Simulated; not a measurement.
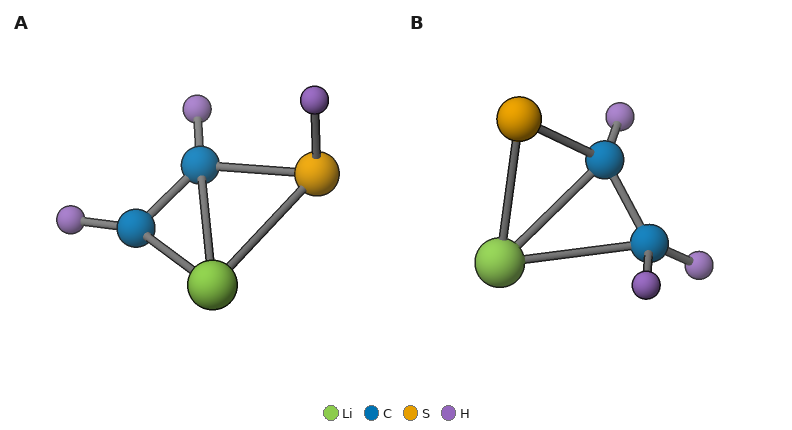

2 stationary structures of one formula. Geometries: PBE0-D4/def2-TZVP. Electronic energies: RHF-CCSD(T) (frozen core)/def2-TZVPP, without zero-point energy. No frequency run is at hand to confirm each as a minimum. Each is one conformer, not always the lowest.

Rank them by energy, lowest first.

Answer. B is lowest (C1); A lies 153.5 kJ/mol above it (C1).

Give E(B) − E(A) in kJ/mol at these levels too: PBE0-D4/def2-TZVP; PBE-D4/def2-TZVPP; B3LYP-D4/def2-TZVPP; r2SCAN-D4/def2-TZVPP; PBE0-D4/def2-TZVPP; ωB97M-V/def2-TZVPP; RHF-CCSD(T) (frozen core)/def2-TZVPP.

```csv
level,E(B) − E(A) (kJ/mol)
PBE0-D4/def2-TZVP,−161.3
PBE-D4/def2-TZVPP,−159.5
B3LYP-D4/def2-TZVPP,−156.5
r2SCAN-D4/def2-TZVPP,−164.6
PBE0-D4/def2-TZVPP,−161.4
ωB97M-V/def2-TZVPP,−152.8
RHF-CCSD(T) (frozen core)/def2-TZVPP,−153.5
```

Timing: 14 timed runs behind this (inputs of 7 atoms) took 2 to 29 s of wall time each (median 4.4 s), on 2 threads of Arm Neoverse V1. The hosts were shared, so the times are rough. The program was a development build.
